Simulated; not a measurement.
**Band-structure calculation, with input and output: In$_{5}$GaAs$_{6}$ (part 1 of 2)**

The run: band-structure calculation of In$_{5}$GaAs$_{6}$ (P-4m2, 12 atoms in the cell). Method and program: DFT PBE, scalar-relativistic, plane waves, PAW, no spin polarisation.

The structure was made by a generator, so it may or may not be a known phase. Figures and captions count atoms from 1; the log counts them from 0 in places.

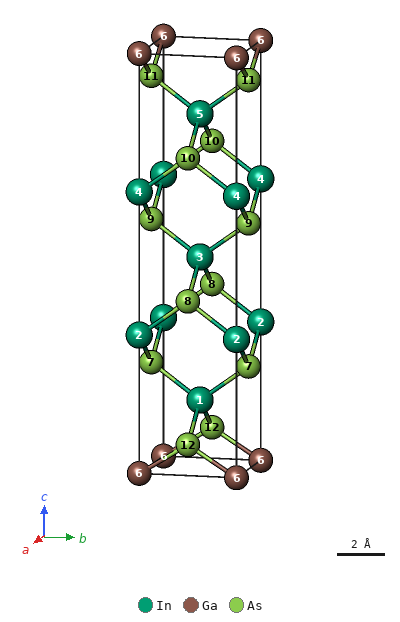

The structure (ball-and-stick view of the cell of the calculation, seen slightly off an axis; atoms are numbered from 1 in the order of the input). An atom can appear more than once, as a periodic image.

### Input file
```yaml
crystal:
  lattice:
    - [4.3185719, 0.0, 0.0]
    - [0.0, 4.3185719, 0.0]
    - [0.0, 0.0, 18.3889844]
  atoms:
    - { symbol: In, position: [0.5, 0.5, 0.159178] }
    - { symbol: In, position: [0.0, 0.0, 0.329547] }
    - { symbol: In, position: [0.5, 0.5, 0.5] }
    - { symbol: In, position: [0.0, 0.0, 0.670453] }
    - { symbol: In, position: [0.5, 0.5, 0.840822] }
    - { symbol: Ga, position: [0.0, 0.0, 0.0] }
    - { symbol: As, position: [0.5, 0.0, 0.244342] }
    - { symbol: As, position: [0.0, 0.5, 0.414769] }
    - { symbol: As, position: [0.5, 0.0, 0.585231] }
    - { symbol: As, position: [0.0, 0.5, 0.755658] }
    - { symbol: As, position: [0.5, 0.0, 0.926518] }
    - { symbol: As, position: [0.0, 0.5, 0.073482] }
basis:
  ecutwfc: 420
kpoints:
  mp_grid: { grid: [10, 10, 2] }
  band_path:
    path:
      - [[0.0, 0.0, 0.0], [0.0, 0.5, 0.0], [0.5, 0.5, 0.0], [0.0, 0.0, 0.0], [0.0, 0.0, 0.5], [0.0, 0.5, 0.5], [0.5, 0.5, 0.5], [0.0, 0.0, 0.5]]
      - [[0.0, 0.5, 0.0], [0.0, 0.5, 0.5]]
      - [[0.5, 0.5, 0.0], [0.5, 0.5, 0.5]]
    npoints: 10
hamiltonian:
  xc: pbe
scf:
  occupations: { method: gaussian, width: 0.1 }
  n_extra_bands: 30
output:
  forces: true
  stress: true
  eigenvalues: true
  populations: true
  dos: { projected: true, de: 0.02, nscf_kmesh: { grid: [12, 12, 3] } }
  bader: false
  write_density: true
  write_potential: true
  elf: true
  volumetric_format: npy
```

Launched with:
```bash
dft run input.yaml --threads 4 --pin off --max-ram 8192MiB --backend cpu --events-out ev --progress --plain --runs-dir out
```

### What the program printed
```
scf.n_extra_bands = 30 over 84 filled bands (N_el = 168.0): the run solves 114 bands
Engine: dft, x86_64-unknown-linux-gnu
Pseudopotentials: kind: paw
Pseudopotential: In, paw, valence charge 13, recommended cutoff 420 eV (normal), In.paw
Pseudopotential: Ga, paw, valence charge 13, recommended cutoff 420 eV (normal), Ga.paw
Pseudopotential: As, paw, valence charge 15, recommended cutoff 420 eV (normal), As.paw
Functional definition: PBE
  parameter kappa = 0.804
  parameter beta = 0.06672455060314922
  exchange = pbe_x(kappa = kappa, mu = beta*pi^2/3)
  correlation = pbe_c(beta = beta)
Crystal: 12 atoms, lattice volume = 342.956 Å³
Basis set: ecut = 420 eV, 6725 PW (Γ), exchange–correlation on 60×60×250 points (8 copies of the dense FFT grid, shifted against one another)
Bands: 114, of which v1, the nominal top of the filled ones, is band 84 counted from 1 (83 counted from 0)
Symmetry: 8 space group operations
Space group: P-4m2 (ITA 115), of the structure as read, at distance tolerance 7.0e-5 Å
k-points: 42 of 200
Non-local potential: In, projectors of the file, l = 0: 2, l = 1: 2, l = 2: 2, l = 3: 2
Non-local potential: Ga, projectors of the file, l = 0: 2, l = 1: 2, l = 2: 3, l = 3: 1
Non-local potential: As, projectors of the file, l = 0: 2, l = 1: 2, l = 2: 3, l = 3: 1
PAW form: soft (Blöchl's): semilocal exchange-correlation on the pseudo side does not see the compensation charge
PAW one-centre angular grid: In, 590 points (default); XC on 64 Gauss nodes
PAW one-centre angular grid: Ga, 590 points (default); XC on 64 Gauss nodes
PAW one-centre angular grid: As, 590 points (default); XC on 64 Gauss nodes
Initial density: superposition of atomic densities (neutral atoms: chi_scale 0, normalization atom), corrected by the library's trained network
Initial wavefunctions: pseudopotential atomic-orbital guess
Functional: x = pbe(κ = 0.804, μ = 0.2195149727645171), c = pbe(β = 0.06672455060314922)
SCF iter   1: F=—  HF=-60912.090146 eV  |F-HF|=—  |Δ(HF+E_count)|=         —  Δρ=2.38e-3  dr2=5.08e-2  ethr=1.77e-3  ⟨swp⟩=5.5  Hψ=17852  notcnv=0  defer=326
preconditioner: auto → LDOS  [insulator: Δε(μ)=0.622 eV  Ē_g=15.327 eV  σ=0.100 eV  W_gap=0.77  n_scr=86 (ndim 8)  ℏωp=20.8 eV  f_vac=0.118  D(μ)=0.23/eV (n_scr^D=2)  ε∞_Penn≈2.8  β→1.0]
SCF iter   2: F=—  HF=-60912.109068 eV  |F-HF|=—  |Δ(HF+E_count)|=   1.89e-2  Δρ=3.21e-3  dr2=1.79e-1  ethr=3.02e-5  ⟨swp⟩=2.0  Hψ=8078  notcnv=0  defer=994
SCF iter   3: F=—  HF=-60912.081180 eV  |F-HF|=—  |Δ(HF+E_count)|=   2.79e-2  Δρ=1.04e-3  dr2=8.42e-2  ethr=3.02e-5  ⟨swp⟩=2.0  Hψ=6382  notcnv=0  defer=970
SCF iter   4: F=—  HF=-60912.072031 eV  |F-HF|=—  |Δ(HF+E_count)|=   9.15e-3  Δρ=2.06e-4  dr2=7.85e-4  ethr=3.02e-5  ⟨swp⟩=1.1  Hψ=5473  notcnv=0  defer=442
SCF iter   5: F=—  HF=-60912.071884 eV  |F-HF|=—  |Δ(HF+E_count)|=   1.47e-4  Δρ=7.65e-5  dr2=1.15e-4  ethr=4.67e-7  ⟨swp⟩=2.0  Hψ=6871  notcnv=0  defer=442
SCF iter   6: F=—  HF=-60912.071881 eV  |F-HF|=—  |Δ(HF+E_count)|=   3.71e-6  Δρ=4.28e-5  dr2=3.22e-5  ethr=6.82e-8  ⟨swp⟩=2.0  Hψ=4560  notcnv=0  defer=442
SCF iter   7: F=—  HF=-60912.071830 eV  |F-HF|=—  |Δ(HF+E_count)|=   5.01e-5  Δρ=1.55e-5  dr2=1.49e-6  ethr=1.92e-8  ⟨swp⟩=2.0  Hψ=4492  notcnv=0  defer=431
SCF iter   8: F=—  HF=-60912.071831 eV  |F-HF|=—  |Δ(HF+E_count)|=   6.19e-7  Δρ=5.36e-6  dr2=2.44e-7  ethr=8.87e-10  ⟨swp⟩=2.0  Hψ=5090  notcnv=0  defer=431
SCF iter   9: F=-60912.071831 eV  HF=-60912.071831 eV  |F-HF|=1.47e-8  |Δ(HF+E_count)|=   1.45e-7  Δρ=1.35e-6  dr2=6.22e-9  ethr=5.95e-11  ⟨swp⟩=14.5  Hψ=33301  notcnv=0
SCF 1 converged in 9 iterations: F = -60912.071831 eV  dr2 = 6.22e-9
  greatest PAW one-centre occupation: 0.999 electrons in one spin orbital (limit 2), on the As atom at site 11 (counted from 0), in its partial waves of l = 2
NSCF: frozen V_eff on 93 k-points
NSCF: frozen V_eff on 56 k-points
SCF converged after 9 iterations
Free energy (F): -60912.071831 eV
Harris-Foulkes:  -60912.071831 eV  (|F-HF|=1.47e-8)
Internal energy: -60912.070692 eV  (E = F + TS)
E sigma→0 (E₀):  -60912.071262 eV
Entropy (-TS):   -0.001139 eV (-0.095 meV/atom)
Fermi energy:    7.137548 eV
--- Per-component energies (eV) ---
  E_band       = -1992.497662
  E_kinetic    = 1944.508741
  E_local      = -20991.595995  (includes V_loc(G=0)·N_el)
  E_nonlocal   = -1762.626635
  E_hartree    = 10191.563142
  E_xc         = -1616.993900
  E_vxc        = -1024.899730  (∫ρ·V_xc dr)
  E_paw        = -33777.667509  (= ΣΔE_a)
  E_vpaw       = -541.013922  (= ΣTr[D̂ρ^β])
  E_aug_tail   = 0.000076  (compensation charges beyond the density's cutoff)
  E_ewald      = -14899.258612
  E_smearing   = -0.001139  (= −TS)
  E_closure    = 0.000000  (closes the sum)
  Σ components = -60912.071831   (vs F -60912.071831, Δ=0.00e0)
--- Forces (eV/Å), atoms counted from 1 ---
  atom   1  In     0.00000000     0.00000000    -0.00056190
  atom   2  In    -0.00000000     0.00000000     0.00008612
  atom   3  In    -0.00000000     0.00000000     0.00000000
  atom   4  In    -0.00000000     0.00000000    -0.00008612
  atom   5  In    -0.00000000     0.00000000     0.00056190
  atom   6  Ga     0.00000000     0.00000000     0.00000000
  atom   7  As     0.00000000     0.00000000     0.00025780
  atom   8  As     0.00000000     0.00000000     0.00004332
  atom   9  As     0.00000000     0.00000000    -0.00004332
  atom  10  As     0.00000000     0.00000000    -0.00025780
  atom  11  As     0.00000000     0.00000000     0.00058644
  atom  12  As     0.00000000     0.00000000    -0.00058644
  max |Σ_I F_I| component: 1.25e-27 eV/Å
--- Stress (GPa, compression-positive) ---
       -0.001778       0.000000      -0.000000
        0.000000      -0.001778       0.000000
       -0.000000       0.000000       0.000999
  P = ⅓ Tr σ = -0.0009 GPa (-0.009 kbar)
--- Band table (eV; the first three rows and the last of 42) ---
  k-point 0: bands = ["-27.9403", "-27.9401", "-27.9383", "-27.9383", "-27.9307", "-27.9303", "-27.9297", "-27.9297", "-27.9251", "-27.9249", "-27.8426", "-27.8426", "-27.8424", "-27.8424", "-27.8423", "-27.8423", "-27.8421", "-27.8421", "-27.8399", "-27.8397", "-27.8395", "-27.8395", "-27.8371", "-27.8371", "-27.8370", "-27.8370", "-27.8334", "-27.8333", "-27.8329", "-27.8329", "-7.6942", "-7.6546", "-7.6546", "-7.6335", "-7.5920", "-7.3485", "-7.3220", "-7.2809", "-7.2503", "-7.2231", "-7.2020", "-7.2020", "-7.1868", "-7.1868", "-7.1673", "-7.1673", "-7.1518", "-7.1518", "-7.1435", "-7.1435", "-7.1288", "-7.1202", "-7.1109", "-7.1068", "-7.1019", "-7.1017", "-7.1015", "-7.0957", "-7.0863", "-7.0860", "-4.5752", "-4.2224", "-4.1177", "-3.3445", "-3.2966", "-2.7082", "1.3379", "2.3373", "2.3880", "4.4040", "4.4348", "4.7802", "4.7802", "5.2416", "5.2416", "5.4038", "5.4038", "6.2534", "6.2534", "6.3810", "6.3810", "6.5732", "7.0181", "7.0841", "7.0841", "8.5630", "8.6093", "8.9580", "9.1476", "9.1939", "9.2046", "9.5322", "9.7783", "9.9392", "10.0682", "10.9300", "10.9300", "10.9475", "12.0490", "12.0490", "12.1731", "12.1731", "14.0655", "14.0961", "14.1987", "14.2585", "14.2585", "14.3649", "14.3915", "14.3915", "14.6307", "15.8972", "15.9899", "15.9899"]
  k-point 1: bands = ["-27.9403", "-27.9401", "-27.9383", "-27.9383", "-27.9307", "-27.9303", "-27.9297", "-27.9297", "-27.9251", "-27.9249", "-27.8426", "-27.8426", "-27.8424", "-27.8424", "-27.8423", "-27.8423", "-27.8421", "-27.8421", "-27.8399", "-27.8397", "-27.8395", "-27.8395", "-27.8371", "-27.8371", "-27.8370", "-27.8370", "-27.8334", "-27.8333", "-27.8329", "-27.8329", "-7.6942", "-7.6546", "-7.6546", "-7.6335", "-7.5920", "-7.3492", "-7.3194", "-7.2857", "-7.2452", "-7.2254", "-7.2021", "-7.2021", "-7.1865", "-7.1865", "-7.1679", "-7.1679", "-7.1511", "-7.1511", "-7.1439", "-7.1439", "-7.1288", "-7.1203", "-7.1108", "-7.1068", "-7.1025", "-7.1015", "-7.1012", "-7.0957", "-7.0862", "-7.0861", "-4.5486", "-4.3603", "-3.8246", "-3.7442", "-2.9026", "-2.8874", "1.5918", "1.6669", "3.3125", "3.3489", "4.7954", "4.7954", "5.1231", "5.1231", "5.5576", "5.5879", "5.6896", "5.6896", "5.8429", "5.8429", "6.7988", "6.7988", "6.8876", "6.8876", "7.9392", "8.0296", "8.6813", "8.6889", "8.9917", "9.3546", "9.4156", "9.4749", "9.7115", "9.8613", "10.5650", "10.6705", "11.2339", "11.2339", "11.3155", "11.3155", "13.1046", "13.1046", "13.2460", "13.2460", "13.6275", "13.8151", "14.7983", "14.9188", "15.1972", "15.3669", "15.3669", "15.3929", "15.4053", "15.4717"]
```

Time and hardware: the PBE single point behind this (12 atoms in its input) took 85 s on 4 threads of Intel Xeon 6975P-C (Granite Rapids), with a peak memory of 2.9 GiB. The host was shared, so the time is rough. The program was a development build.
